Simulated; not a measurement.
```xyz
19

Al    0.0998    0.6526    0.0447
C     1.9020    1.2612    0.5859
C    -0.5724    1.1251   -1.7482
C    -1.2441    0.4606    1.4849
H     1.3234   -1.5346    0.3521
O     0.6201   -1.2739   -0.2509
C    -0.3660   -2.3036   -0.3637
H     2.2763    0.7652    1.4901
H     2.6524    1.1238   -0.2004
H     1.8921    2.3324    0.8180
H    -1.4611    0.5541   -2.0406
H     0.1815    0.9809   -2.5293
H    -0.8658    2.1806   -1.7856
H    -2.1548   -0.0586    1.1652
H    -1.5661    1.4475    1.8376
H    -0.8588   -0.0654    2.3664
H    -1.0937   -1.9529   -1.0923
H    -0.8627   -2.4736    0.5929
H     0.0980   -3.2214   -0.7266
```

The reactant side of a reaction path; geometry: PBE0-D4/def2-TZVP.

Computed with RKS PBE0-D4/def2-TZVPP.

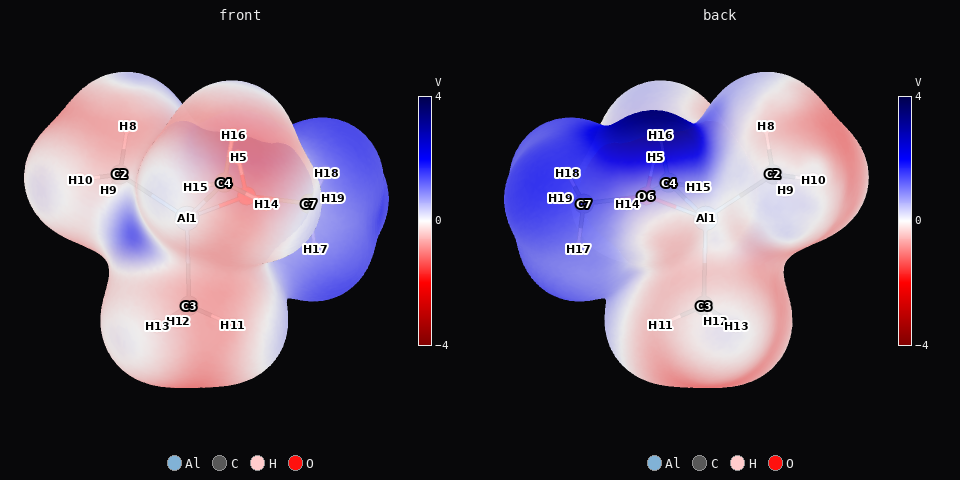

C$_{4}$H$_{13}$AlO. The electrostatic potential painted on the density surface at 0.002 e/bohr³, seen from the front and from behind; red is negative and blue positive.

### Where is the surface potential most negative and most positive?

The most negative region (about −0.9 V, or −21 kcal/mol for a unit charge) lies over C3 and C4, the most positive (about +3.4 V, or +78 kcal/mol for a unit charge) over H5.

Cost: the PBE0-D4/def2-TZVPP run behind this (19 atoms in its input) took 2.8 s of wall time on one NVIDIA H100 GPU, with 4 threads of AMD EPYC 7R13. The command was `dft run in.yaml --threads 4 --pin off --events-out ev --progress --plain --max-ram 46080MiB --backend cuda --devices 0, --max-vram 37GiB`. The host and GPU were shared, and the program was a development build.
